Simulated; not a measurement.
# Quasiparticle gap of BAs (honeycomb bilayer), part 2 of 2

How far does one-shot GW move the HSE06 gap of BAs (honeycomb bilayer)?

HSE06, then G0W0 on it, plane waves, PAW. Known limits of the many-body steps: finite bands, screening cutoff and k mesh; no spin-orbit coupling in G0W0.

So far. Step 2 (HSE06 levels on the mesh and at listed points): Over mesh and listed points the gap is 0.635 eV, direct, at k = (0.333, 0.333, 0.000).

In doubt: masses and optical values from hybrid runs of this build are listed as unsure (step 3), which bears on the screening that GW takes from such a start.

### Step 3. G0W0 on the 6×6×1 mesh

G0W0 replaces the xc potential by a self-energy built once from the orbitals of the start. Levels are corrected in the window of bands that the input names, at points of the mesh.

This step: G0W0 on HSE06, plane waves, PAW; PAW set soft_1.

The input, input.yaml:

```yaml
crystal:
  lattice:
    - [3.3724150749, 0.0, 0.0]
    - [-1.6862075375, 2.920597127, 0.0]
    - [0.0, 0.0, 30.5]
  atoms:
    - { symbol: B, position: [0.3333333333, 0.6666666667, 0.4401952518] }
    - { symbol: As, position: [0.6666666667, 0.3333333333, 0.4402614248] }
    - { symbol: B, position: [0.3333333333, 0.6666666667, 0.5598047482] }
    - { symbol: As, position: [0.0, 0.0, 0.5597385752] }
  periodic: [true, true, false]
kpoints:
  mp_grid: { grid: [6, 6, 1] }
hamiltonian:
  xc: hse06
  pseudopotentials: { kind: paw, paw: { folder: soft_1 } }
scf:
  occupations: { method: fixed }
gw:
  n_empty_bands: 205
  ecut_chi: 45
  qp_bands: [v2, c2]
  qp_kpoints: band_edges
  screening: { model: contour_deformation }
```

Launch:

```bash
$ dft run input.yaml --threads 4 --pin off --max-ram 17510MiB --backend cpu --events-out ev --progress --plain --runs-dir out
```

Numbers of over 12 decimals in the logs are rounded to 6 here.

The program printed:

```text
[...]
Crystal: 4 atoms, lattice volume = 300.409 Å³
Basis set: ecut = 420 eV, 5897 PW (Γ)
Bands: 22, of which v1, the nominal top of the filled ones, is band 18 counted from 1 (17 counted from 0)
Symmetry: 12 space group operations
[...]
k-points: 7 of 36
[...]
SCF iter   8: F=-10022.629654 eV  HF=-10022.629654 eV  |F-HF|=3.23e-8  |Δ(HF+E_count)|=   6.92e-7  Δρ=9.62e-6  dr2=1.67e-7  ethr=2.76e-8  ⟨swp⟩=3.6  Hψ=430  notcnv=0
SCF 1 stopped early in 8 iterations: F = -10022.629654 eV  dr2 = 1.67e-7
[...]
Frozen-core exchange: fock
SCF iter   1: F=—  HF=-10025.203973 eV  |F-HF|=—  |Δ(HF+E_count)|=         —  Δρ=3.08e-3  dr2=2.74e-2  ethr=4.63e-9  ⟨swp⟩=16.4  Hψ=1406  notcnv=1
[...]
SCF iter   7: F=-10025.193136 eV  HF=-10025.193137 eV  |F-HF|=4.60e-7  |Δ(HF+E_count)|=   1.14e-5  Δρ=1.46e-5  dr2=3.21e-6  ethr=4.63e-9  ⟨swp⟩=5.7  Hψ=592  notcnv=0
SCF 2 stopped early in 7 iterations: F = -10025.193136 eV  dr2 = 3.21e-6
hybrid outer 1: dexx = +1.179e-2 eV, tail = 7.13e-5 eV
[...]
Frozen-core exchange: fock
SCF iter   1: F=—  HF=-10025.193614 eV  |F-HF|=—  |Δ(HF+E_count)|=         —  Δρ=2.68e-5  dr2=1.27e-6  ethr=9.90e-7  ⟨swp⟩=3.7  Hψ=368  notcnv=0
[...]
SCF iter   4: F=-10025.193617 eV  HF=-10025.193617 eV  |F-HF|=3.67e-8  |Δ(HF+E_count)|=   1.09e-6  Δρ=4.82e-6  dr2=8.01e-8  ethr=5.15e-11  ⟨swp⟩=5.9  Hψ=676  notcnv=0  defer=9
SCF 3 converged in 4 iterations: F = -10025.193617 eV  dr2 = 8.01e-8
[...]
NSCF: frozen V_eff on 7 k-points
Exchange-term sweep: 0 of 7 (spin, k) points
Exchange-term sweep: 1 of 7 (spin, k) points
Exchange-term sweep: 2 of 7 (spin, k) points
Exchange-term sweep: 3 of 7 (spin, k) points
Exchange-term sweep: 4 of 7 (spin, k) points
Exchange-term sweep: 5 of 7 (spin, k) points
Exchange-term sweep: 6 of 7 (spin, k) points
Exchange-term sweep: 7 of 7 (spin, k) points
G₀W₀ screening: q 1/7
[... further progress lines ...]
[...]
Free energy (F): -10025.193618 eV
Frozen-core exchange: fock
[...]
Internal energy: -10025.193618 eV  (E = F + TS)
E sigma→0 (E₀):  -10025.193618 eV
Fermi energy:    -5.311407 eV
[...]
--- Band table (eV; the first three rows and the last of 7) ---
  k-point 0: bands = [... 14 lower, -7.1650, -7.1650, -7.1203, -7.1203, -1.0510, -0.5062]
  k-point 1: bands = [... 14 lower, -9.2483, -8.5022, -7.9407, -7.8496, -0.9022, -0.6381]
  k-point 2: bands = [... 14 lower, -9.0309, -8.9169, -8.5001, -7.1626, -1.8823, -1.7802]
  k-point 6: bands = [... 14 lower, -12.0219, -12.0219, -5.3114, -5.3114, -4.6766, -3.4634]
  the weakly bound empty levels are not read free of the cell's end (exact_exchange)
  guard bands above this table: 2 of the run's 22 bands. The solve was not asked for them (output.publish_guard_bands: true or output.eigenvalues: true publishes all)
--- G₀W₀: contour deformation, 7 samples at zero and on the imaginary axis and 2 off it, 36 q-points, 205 empty bands' worth ---
  eigenvalues of the whole cell's RPA ε∞ on this k-mesh (on a slab, of 1 + 4πα/V) = 1.1716, 20.2857, 20.2857; static W/v taken at q = 0 is 0.232926
  gw.qp_kpoints: band_edges: 5 of 7 stored k-points solved, in 1 pass; an edge of the gap read off the rows below is read off those points alone
    valence top: of the k-points left out ik 2 came nearest to being solved in a further pass, in band 18 (counted from 1, as in the quasiparticle table): it holds the edge there only if its correction is more favourable than any solved in that band by at least 1.612 eV; those differ by 0.239 eV
    conduction bottom: of the k-points left out ik 2 came nearest to being solved in a further pass, in band 19 (counted from 1, as in the quasiparticle table): it holds the edge there only if its correction is more favourable than any solved in that band by at least 2.426 eV; those differ by 0.503 eV
  `?` marks the rows in doubt; gw_qp.tsv's column doubts and the gw_qp event give each row's grounds
    ik  band        ε_KS         Σx   Σc(E_QP)       V_xc       Z   E_QP_lin       E_QP  E_QP is
     0    17     -7.1203   -17.7597     2.2604   -15.9075  0.6458    -6.7298    -6.7121  root
     0    18     -7.1203   -17.7597     2.2604   -15.9075  0.6458    -6.7298    -6.7121  root
     0    19     -1.0510    -2.2376    -2.5435    -4.5919  0.7186    -1.2367    -1.2403  root
     0    20     -0.5062    -3.3652    -2.5248    -5.8484  0.6773    -0.5476    -0.5478  root
     1    17     -7.9407   -17.5803     2.4276   -15.5471  0.6322    -7.5642    -7.5464  root
     1    18     -7.8496   -17.6472     2.4073   -15.6404  0.6368    -7.4672    -7.4491  root
     1    19     -0.9022    -8.3399    -4.1606   -12.8140  0.6452    -0.5727    -0.5888  root
     1    20     -0.6381    -8.6833    -4.2893   -13.2966  0.6269    -0.2868    -0.3141  root
     3    17     -6.6464   -13.1494     1.3481   -11.9714  0.6291    -6.4801    -6.4762  root
     3    18     -6.4486   -13.7912     1.4984   -12.4654  0.6393    -6.2795    -6.2761  root
     3    19     -3.3112    -6.9008    -3.4375   -10.4701  0.6488    -3.1772    -3.1794  root
     3    20     -3.1473    -7.9921    -3.1816   -11.3402  0.6479    -2.9768    -2.9809  root
     5    17     -7.1019   -13.2164     1.6007   -11.8091  0.8465    -6.8130    -6.9084  root ?
     5    18     -6.1013   -13.6736     1.2607   -12.5947  0.6462    -5.9230    -5.9195  root
     5    19     -3.1570    -7.4685    -3.3345   -10.9627  0.6486    -2.9940    -2.9974  root
     5    20     -2.4862    -7.6742    -3.6300   -11.4486  0.5953    -2.3351    -2.3418  root ?
     6    17     -5.3114   -13.6778     0.9615   -12.8855  0.6523    -5.1455    -5.1422  root
     6    18     -5.3114   -13.6778     0.9615   -12.8855  0.6523    -5.1455    -5.1422  root
     6    19     -4.6766    -7.4817    -2.8457   -10.5060  0.6562    -4.4940    -4.4981  root
     6    20     -3.4634    -7.4315    -3.3416   -11.0246  1.0498    -2.9208    -3.2119  root ?
```

Run time: 3.6 min. Hardware: 4 threads of Arm Neoverse V1, shared host; peak memory 6.3 GiB; 13 min of CPU time.

Numbers from this step:

```yaml
bands_summed: 223
plane_waves_in_the_screening_matrix: 195
q_points_in_the_mesh: 36
g0w0_gap_over_the_corrected_points: 0.6441 eV
k_of_the_valence_top: 0.3333, 0.3333, 0
k_of_the_conduction_bottom: 0.3333, 0.3333, 0
starting_gap_on_the_mesh: 0.6348 eV
z_at_the_valence_top: 0.6523
z_at_the_conduction_bottom: 0.6562
least_direct_g0w0_gap_over_the_corrected_points: 0.6441 eV
```

Over 5 of 7 irreducible mesh points the G0W0 gap is 0.644 eV, direct, at k = (0.333, 0.333, 0.000). The HSE06 gap of this run on the mesh is 0.635 eV. The two states that bound the G0W0 gap lie that far apart at the start, so the correction of the gap is 0.644 − 0.635 = +0.009 eV. The program marks 3 of the 20 corrected levels as in doubt (Σc rises, Z under floor, Z outside unit interval, energies apart), neither edge state among them.

Labels follow the order of the start: v1 is the top filled band, c1 the lowest empty one; levels that stay degenerate share a row, the window can cut a multiplet, doubted levels are not marked in this list, bands outside the window were not corrected, and the list may be a part of the corrected levels. The levels before and after the correction (eV, zero at the valence-band top of each column):

|  | conduction bottom | valence top |
| --- | --- | --- |
| HSE06 | 0.63 | 0.00 |
| G0W0 | 0.64 | 0.00 |

|  | level | occupation | energy (eV) |
| --- | --- | --- | --- |
| HSE06 | (0.333 0.333 0) v2-v1 | 2 | 0.000 |
| HSE06 | (0.333 0.333 0) c1 | 0 | 0.635 |
| HSE06 | (0.333 0.333 0) c2 | 0 | 1.848 |
| G0W0 | (0.333 0.333 0) v2-v1 | 2 | 0.000 |
| G0W0 | (0.333 0.333 0) c1 | 0 | 0.644 |
| G0W0 | (0.333 0.333 0) c2 | 0 | 1.930 |

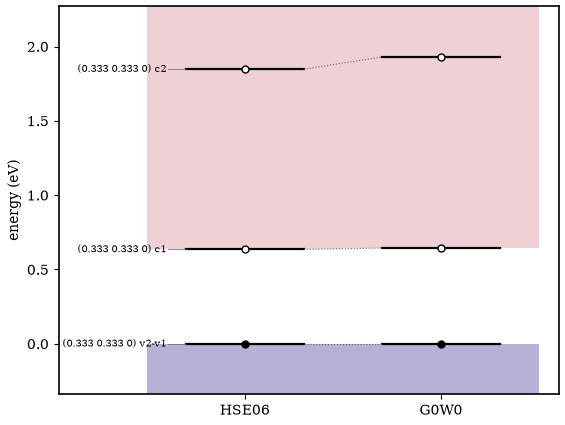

Levels before and after the correction. Shaded: valence and conduction bands. Filled marks are occupied levels, open marks empty ones.

The parts of the quasiparticle energy for the two states that bound the G0W0 gap, in eV on the run's own scale (QP = start + Σx + Σc − Vxc, with Σc at the quasiparticle energy):

| edge | k | band | start | Σx | Σc | Vxc | Z | QP |
| --- | --- | --- | --- | --- | --- | --- | --- | --- |
| valence top | (0.333, 0.333, 0.000) | 17 | −5.311 | −13.678 | 0.962 | −12.886 | 0.652 | −5.142 |
| conduction bottom | (0.333, 0.333, 0.000) | 19 | −4.677 | −7.482 | −2.846 | −10.506 | 0.656 | −4.498 |

For a hybrid start, Vxc holds its share of exact exchange.

### Step 4. The runs together

Each gap is the least one over the points named; times are wall times on shared hosts, not benchmarks. A G0W0 time includes the run's own self-consistent start. Runs with listed points see these and the mesh alone, so an edge that moves elsewhere is missed.

| level | mesh | files, cutoff | bands summed, screening | points | gap (eV) | valence top | conduction bottom | least direct gap (eV) | time |
| --- | --- | --- | --- | --- | --- | --- | --- | --- | --- |
| HSE06 | 6×6×1 | soft_1 PAW, 420 eV | - | mesh and listed points | 0.635 | (0.333, 0.333, 0.000) | (0.333, 0.333, 0.000) | 0.635 | 55 s |
| G0W0@HSE06 | 6×6×1 | soft_1 PAW, 420 eV | 223, 45 eV | 5 of 7 irreducible mesh points | 0.644 | (0.333, 0.333, 0.000) | (0.333, 0.333, 0.000) | 0.644 | 3.6 min |

### Step 5. Outcome

| Quantity | Value |
| --- | --- |
| HSE06 gap over mesh and listed points | 0.635 eV, direct, at k = (0.333, 0.333, 0.000) |
| G0W0@HSE06 gap over 5 of 7 irreducible mesh points | 0.644 eV, direct, at k = (0.333, 0.333, 0.000) |
| GW settings | 6×6×1 mesh, 205 empty bands, screening to 45 eV, PAW set soft_1 files |
| known limits | finite bands, screening cutoff and k mesh; no spin-orbit coupling in G0W0 |

What this shows: Over 5 of 7 irreducible mesh points the G0W0 gap is 0.644 eV, direct, at k = (0.333, 0.333, 0.000). The HSE06 gap of this run on the mesh is 0.635 eV. The two states that bound the G0W0 gap lie that far apart at the start, so the correction of the gap is 0.644 − 0.635 = +0.009 eV. The valence state moves by −5.142 − (−5.311) = +0.169 eV and the conduction state by −4.498 − (−4.677) = +0.179 eV, on the run's own scale; how far single levels stand from their limit in bands is not shown. Both edges that HSE06 shows over mesh and listed points lie at k points where levels were corrected. Levels at other points were not corrected, so a lower G0W0 gap elsewhere in the zone is not ruled out. No second run with other bands and screening cutoff is shown, so the distance to the basis limit is not known. On another start, G0W0@PBE runs of this series (6×6×1 mesh, soft_1 PAW; not shown as steps) give 0.400 eV with 197 bands and 41 eV and 0.423 eV with 461 bands and 75 eV. G0W0 on other starts in this series, not shown as steps and not all at these settings: 0.400 eV on PBE (6×6×1, soft_1 PAW, 197 bands, 41 eV). Two runs of this series at another level, not shown as steps, test spin-orbit coupling. PBE+SOC against PBE: 0.266 − 0.265 = +0.001 eV, with the same mesh, set of files (read in its fully relativistic form for the spin-orbit run) and cutoff, and both edges at the same k points. The spin-orbit run sees mesh and listed points alone, so its gap is an upper bound: the coupling can move an edge off these points, and the change over the zone, its sign included where it is small, is not known. What spin-orbit coupling does to the G0W0 levels was not computed, so no sum with the G0W0 gap is formed. For the G0W0 step: the program marks 3 of the 20 corrected levels as in doubt (Σc rises, Z under floor, Z outside unit interval, energies apart), neither edge state among them. The G0W0 runs are scalar-relativistic. No pair of G0W0 runs that differ in the mesh alone is shown (6×6×1 is a supercell whose nearest images lie 20 Å apart), so the error from the mesh is not known here. G0W0 is shown with one set of atomic data (soft_1 PAW), so the error from the files is not known here.

[Paths, hosts, dates, memory and timing lines, banners, echoed tables and standing remarks are left out of the program output.]

[Logs are printed without paths, hosts, clocks, repeated set-up lines and the standing remarks that a program may print on its own settings, such as how far it seeks lower states.]

[Runs of the session that timed out or met a known fault of the program may be left out.]

[Cells called generated may have been cut or substituted from an entry of the Crystallography Open Database or the Materials Project.]

[Hosts, paths, dates, database ids (printed as entryN), source tags and the programs' standing remarks are cut or masked in the printed files.]
